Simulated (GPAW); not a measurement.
# Where the electrons go in CdSiP₂

CdSiP₂, tetragonal, space group I4̄2d (No. 122), a = 5.728 Å and c = 10.557 Å. Plotted is the PBE density from GPAW (a 450 eV cutoff and 4 × 4 × 4 k-points) minus the superposed densities of free spherical atoms, in a plane that holds the shortest P–Si distance. The geometry is the one relaxed with PBE. Red marks more electrons than in the free atoms, blue fewer; grey discs hide the 0.65 Å about each nucleus in or near the plane.

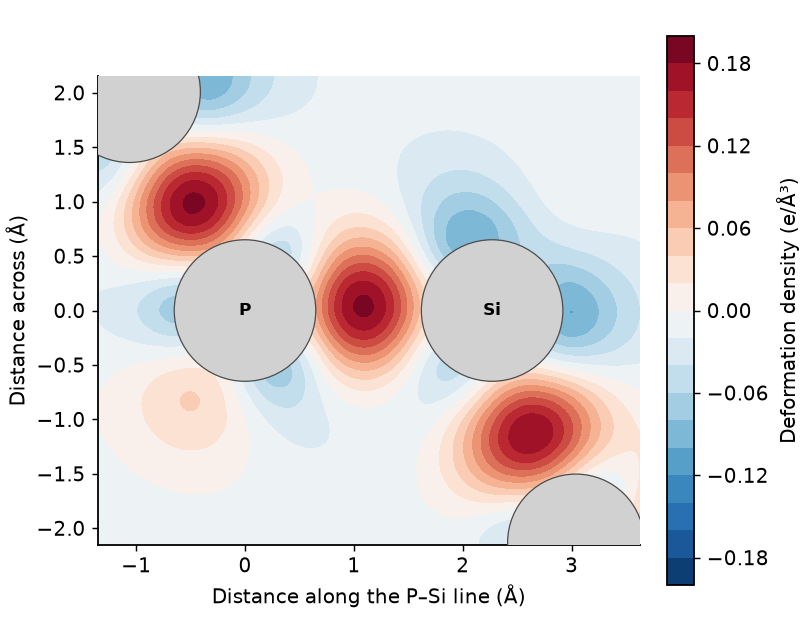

P and Si are 2.27 Å apart, and the deformation density between them is highest about halfway, at 0.198 e/Å³. Such a ridge between two nuclei is what a covalent bond looks like: electrons are shared there. Counted over the region closer to an atom than to any other, the charges are P −0.22 e, Si +0.13 e and Cd +0.31 e (positive where electrons were lost). Charges counted in this way are much smaller than oxidation numbers. In the whole cell, more than half an ångström from the nuclei, the deformation density runs from −0.111 to 0.201 e/Å³.

Unless a measurement is named, the values are calculated.

The run (GPAW, SCF and density, PBE, CdSiP2, 8 atoms, k-mesh 4×4×4, cutoff 450 eV) took 20 s on 4 MPI ranks of Intel Xeon at 2.60GHz (Ice Lake), shared host.
